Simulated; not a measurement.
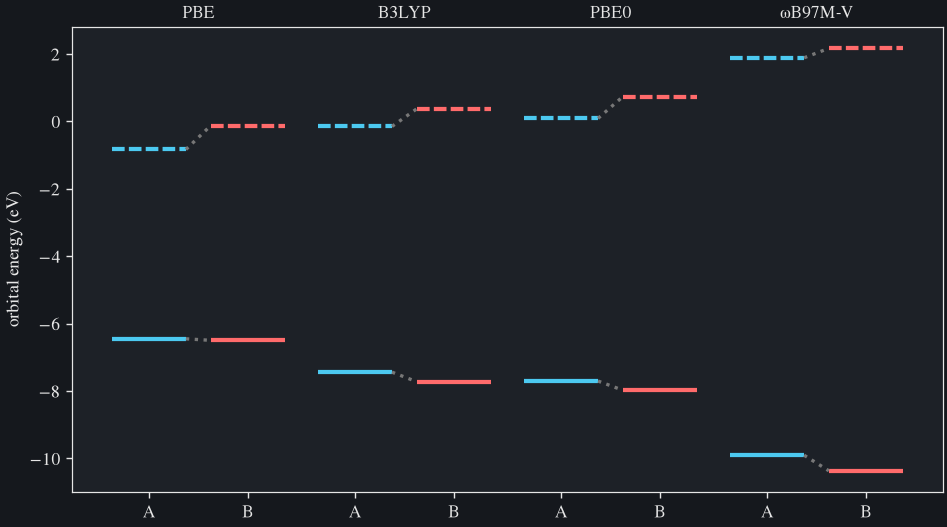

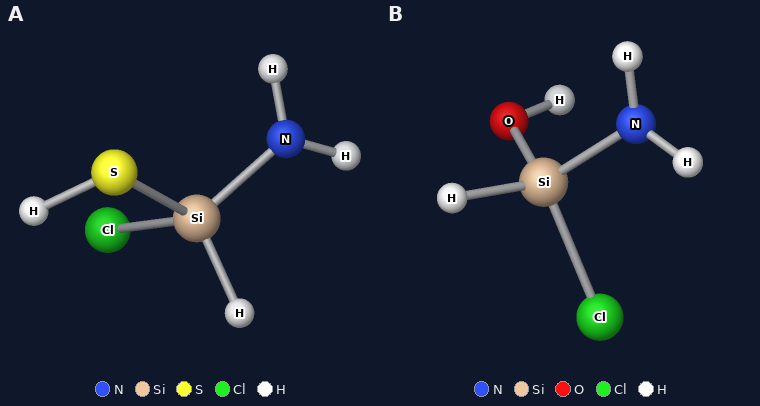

One change: A, SiNH₄SCl (SMILES N[Si@@H](S)Cl), becomes B, SiNH₄OCl (SMILES N[Si@@H](O)Cl). SH on Si is replaced by OH. HOMO (solid) and LUMO (dashed) computed in def2-TZVPP at PBE0-D4/def2-TZVP geometries, both minima by their frequencies, gas phase. Empty levels above zero depend strongly on the basis.

### What does the change do to HOMO and LUMO?

PBE: the HOMO falls by 0.05 eV, the LUMO rises by 0.71 eV, and the separation goes from 5.62 to 6.37 eV. B3LYP: the HOMO falls by 0.28 eV, the LUMO rises by 0.52 eV, and the separation goes from 7.29 to 8.09 eV. PBE0: the HOMO falls by 0.27 eV, the LUMO rises by 0.64 eV, and the separation goes from 7.79 to 8.71 eV. ωB97M-V: the HOMO falls by 0.46 eV, the LUMO rises by 0.28 eV, and the separation goes from 11.79 to 12.53 eV.

### Do the functionals agree on the effect?

They agree on the direction for both levels; the HOMO shift lies between −0.46 and −0.05 eV and the LUMO shift between 0.28 and 0.71 eV, while the separations themselves differ by up to 6.2 eV between functionals.
